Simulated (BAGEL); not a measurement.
**HF/STO-3G (density fitting with cc-pvqz-jkfit) run of AlPNH4OF (SMILES [NH2][Al]([F])[PH]O)**

What is the energy change on altering one bond length of AlPNH4OF at HF/STO-3G (density fitting with cc-pvqz-jkfit)? 

The results are computed with BAGEL 1.2.2.

3 further runs of the same task are left out: 3 set aside as unsound or not needed.

## 1. The system as given

AlPNH4OF has 9 atoms, charge 0, and is taken as a singlet. SMILES: `[NH2][Al]([F])[PH]O`. The shape is that of a PBE0-D4/def2-TZVP optimisation. This is one conformer, not always the lowest.

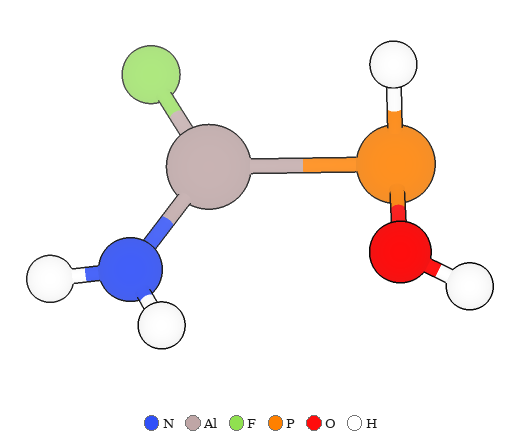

The structure, seen from a chosen angle (nitrogen blue, aluminium light grey, fluorine green, phosphorus orange, oxygen red, hydrogen white).

## 2. The energy at HF/STO-3G (density fitting with cc-pvqz-jkfit)

calc.json reads:

```json
{ "bagel" : [

{
  "title" : "molecule",
  "basis" : "sto-3g",
  "df_basis" : "cc-pvqz-jkfit",
  "angstrom" : true,
  "geometry" : [
    { "atom" : "N", "xyz" : [       1.489200,       1.004600,      -0.185800 ] },
    { "atom" : "Al", "xyz" : [       0.882400,      -0.572900,       0.285200 ] },
    { "atom" : "F", "xyz" : [       1.905300,      -1.677400,       0.966000 ] },
    { "atom" : "P", "xyz" : [      -1.322700,      -1.196100,      -0.158400 ] },
    { "atom" : "O", "xyz" : [      -1.889900,       0.351100,      -0.471500 ] },
    { "atom" : "H", "xyz" : [       0.893900,       1.722700,      -0.565900 ] },
    { "atom" : "H", "xyz" : [       2.431700,       1.338900,      -0.072400 ] },
    { "atom" : "H", "xyz" : [      -1.643200,      -1.310200,       1.230300 ] },
    { "atom" : "H", "xyz" : [      -2.658100,       0.293000,      -1.044600 ] }
  ]
},

{
  "title" : "hf",
  "charge" : 0
},

{
  "title" : "print",
  "file" : "orbitals.molden",
  "orbitals" : true
}

]}
```

Started as:

```bash
$ BAGEL_NUM_THREADS=1 BAGEL calc.json > calc.out
```

The log of the run:

```text
* using 1 threads per process

  ===============================================================
  ===============================================================

  *** Geometry ***

  { "atom" : "N", "xyz" : [      2.814180,      1.898419,     -0.351111 ] },
  { "atom" : "Al", "xyz" : [      1.667494,     -1.082624,      0.538950 ] },
  { "atom" : "F", "xyz" : [      3.600495,     -3.169827,      1.825475 ] },
  { "atom" : "P", "xyz" : [     -2.499541,     -2.260301,     -0.299333 ] },
  { "atom" : "O", "xyz" : [     -3.571393,      0.663483,     -0.891006 ] },
  { "atom" : "H", "xyz" : [      1.689226,      3.255431,     -1.069396 ] },
  { "atom" : "H", "xyz" : [      4.595247,      2.530154,     -0.136816 ] },
  { "atom" : "H", "xyz" : [     -3.105198,     -2.475919,      2.324930 ] },
  { "atom" : "H", "xyz" : [     -5.023081,      0.553690,     -1.974008 ] },

  Number of auxiliary basis functions:      818

  Since a DF basis is specified, we compute 2- and 3-index integrals:
    o Being stored without compression. Storage requirement is 0.009 GB

  Number of basis functions:       37
  Number of electrons      :       56

    * METHOD: MOLECULE                             0.48

  *** RHF ***

  === Nuclear Repulsion ===
   276.1512580034

      * DIIS with orbital gradients will be used.

  === RHF iteration (sto-3g) ===
      0       -803.81740530          0.01565397           0.05
      1       -803.94085805          0.00394973           0.05
      2       -803.94835697          0.00081899           0.05
      3       -803.94898145          0.00016223           0.05
      4       -803.94900518          0.00005165           0.05
      5       -803.94900815          0.00000944           0.05
      6       -803.94900824          0.00000183           0.05
      7       -803.94900824          0.00000045           0.05
      8       -803.94900824          0.00000009           0.04
      9       -803.94900824          0.00000003           0.05
     10       -803.94900824          0.00000001           0.05
    * SCF iteration converged.

    * Permanent dipole moment:
           (    0.093566,    -0.126967,     0.175181) a.u.

    * METHOD: HF                                   0.62

    * METHOD: PRINT                                0.00

  ===============================================================
```

Run time: 1.3 s. Hardware: 1 thread of Intel Xeon 6975P-C (Granite Rapids), shared host; peak memory 0.1 GiB.

## 3. The distorted shape at the same level

input.json reads:

```json
{ "bagel" : [

{
  "title" : "molecule",
  "basis" : "sto-3g",
  "df_basis" : "cc-pvqz-jkfit",
  "angstrom" : "true",
  "geometry" : [
    { "atom" : "N", "xyz" : [    1.585351,    1.038830,   -0.602416 ] },
    { "atom" : "Al", "xyz" : [    0.978551,   -0.538670,   -0.131416 ] },
    { "atom" : "F", "xyz" : [    2.001451,   -1.643170,    0.549384 ] },
    { "atom" : "P", "xyz" : [   -1.226549,   -1.161870,   -0.575016 ] },
    { "atom" : "O", "xyz" : [   -1.793749,    0.385330,   -0.888116 ] },
    { "atom" : "H", "xyz" : [    0.990051,    1.756930,   -0.982516 ] },
    { "atom" : "H", "xyz" : [    2.527851,    1.373130,   -0.489016 ] },
    { "atom" : "H", "xyz" : [   -1.643200,   -1.310200,    1.230300 ] },
    { "atom" : "H", "xyz" : [   -2.561949,    0.327230,   -1.461216 ] }
  ]
},
{
  "title" : "hf",
  "charge" : 0
},
{
  "title" : "print",
  "file" : "orbitals.molden",
  "orbitals" : "true"
}

]}
```

Started as:

```bash
$ BAGEL_NUM_THREADS=1 BAGEL input.json > input.out
```

The log of the run:

```text
* using 1 threads per process

  ===============================================================
  ===============================================================

  *** Geometry ***

  { "atom" : "N", "xyz" : [      2.995879,      1.963104,     -1.138401 ] },
  { "atom" : "Al", "xyz" : [      1.849193,     -1.017939,     -0.248340 ] },
  { "atom" : "F", "xyz" : [      3.782194,     -3.105141,      1.038185 ] },
  { "atom" : "P", "xyz" : [     -2.317842,     -2.195616,     -1.086623 ] },
  { "atom" : "O", "xyz" : [     -3.389694,      0.728168,     -1.678296 ] },
  { "atom" : "H", "xyz" : [      1.870925,      3.320117,     -1.856686 ] },
  { "atom" : "H", "xyz" : [      4.776946,      2.594840,     -0.924106 ] },
  { "atom" : "H", "xyz" : [     -3.105198,     -2.475919,      2.324930 ] },
  { "atom" : "H", "xyz" : [     -4.841382,      0.618375,     -2.761298 ] },

  Number of auxiliary basis functions:      818

  Since a DF basis is specified, we compute 2- and 3-index integrals:
    o Being stored without compression. Storage requirement is 0.009 GB

  Number of basis functions:       37
  Number of electrons      :       56

    * METHOD: MOLECULE                             0.47

  *** RHF ***

  === Nuclear Repulsion ===
   274.3181897778

      * DIIS with orbital gradients will be used.

  === RHF iteration (sto-3g) ===
      0       -803.73944607          0.01599152           0.05
      1       -803.86731935          0.00456528           0.04
      2       -803.87715724          0.00092000           0.04
      3       -803.87797759          0.00020413           0.04
      4       -803.87801915          0.00006533           0.04
      5       -803.87802467          0.00001133           0.04
      6       -803.87802483          0.00000305           0.04
      7       -803.87802484          0.00000085           0.04
      8       -803.87802485          0.00000023           0.04
      9       -803.87802485          0.00000008           0.04
     10       -803.87802485          0.00000002           0.04
     11       -803.87802485          0.00000001           0.05
    * SCF iteration converged.

    * Permanent dipole moment:
           (   -0.006097,    -0.198229,     0.481186) a.u.

    * METHOD: HF                                   0.62

    * METHOD: PRINT                                0.00

  ===============================================================
```

It took 1.2 s on 1 thread of Intel Xeon 6975P-C (Granite Rapids), shared host; peak memory 0.1 GiB.

## 4. Summary of results

At HF/STO-3G (density fitting with cc-pvqz-jkfit):

```
                                                         quantity          value
                                        first shape: total energy  -803.94901 Eh
                                       first shape: dipole moment         0.60 D
                                         first shape: HOMO energy       -6.10 eV
                                         first shape: LUMO energy        9.55 eV
                                       first shape: HOMO–LUMO gap       15.65 eV
                                    distorted shape: total energy  -803.87802 Eh
                                   distorted shape: dipole moment         1.32 D
                                     distorted shape: HOMO energy       -6.23 eV
                                     distorted shape: LUMO energy        8.32 eV
                                   distorted shape: HOMO–LUMO gap       14.54 eV
energy change with the P4–H8 bond stretched from 1.430 to 1.859 Å       1.932 eV
```

What this shows: With the P4–H8 bond stretched from 1.430 to 1.859 Å the energy rises by 1.93 eV (186 kJ/mol). The first shape isn't relaxed at this level, so the change isn't measured from a minimum. The minimal basis adds a large error of its own.
